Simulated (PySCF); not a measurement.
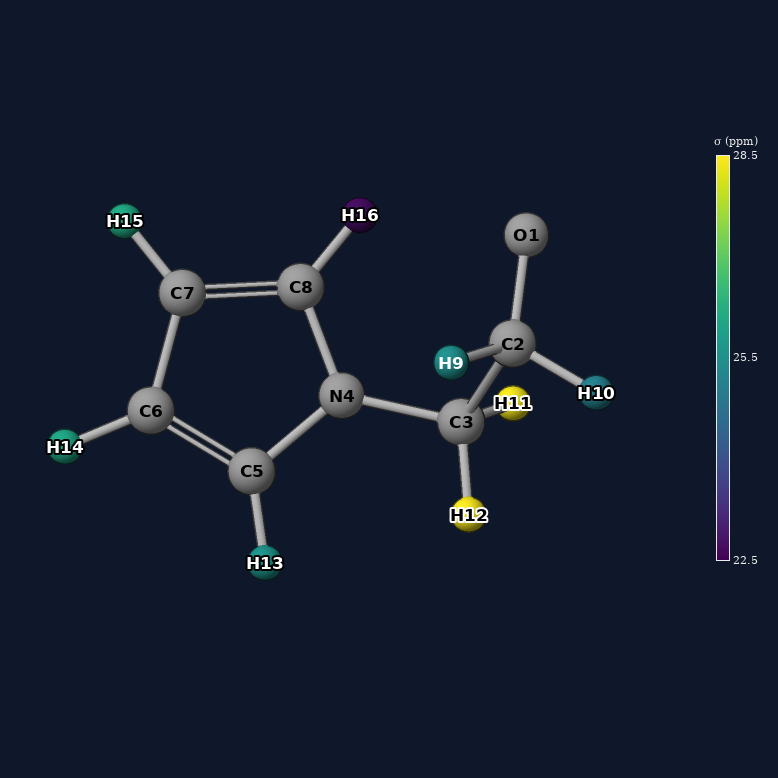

Atoms are coloured by their isotropic NMR shieldings (H only, the others grey). Charge −1, singlet. Geometry: an end point of a reaction path computed with GFN2-xTB. Level of theory: GIAO PBE0/pcSseg-1 NMR shielding, non-relativistic, gas phase (PySCF 2.14.0).

**Which H atom is the most shielded (lowest chemical shift)?**

H12 (28.42 ppm).

**Which H atom is the least shielded (highest chemical shift)?**

H16 (22.72 ppm).

**How wide is the range of H shifts?**

5.70 ppm.

List the isotropic NMR shieldings of the H atoms.

| atom | σ (ppm) |
| --- | --- |
| H9 | 25.46 |
| H10 | 25.11 |
| H11 | 28.39 |
| H12 | 28.42 |
| H13 | 25.59 |
| H14 | 26.06 |
| H15 | 26.11 |
| H16 | 22.72 |

Run time: the PBE0/pcSseg-1 NMR shielding run behind this (16 atoms in its input) took 21 s of wall time on one thread of Intel Xeon Platinum 8488C, with a peak memory of 0.81 GiB. The host was shared, so the time is rough.
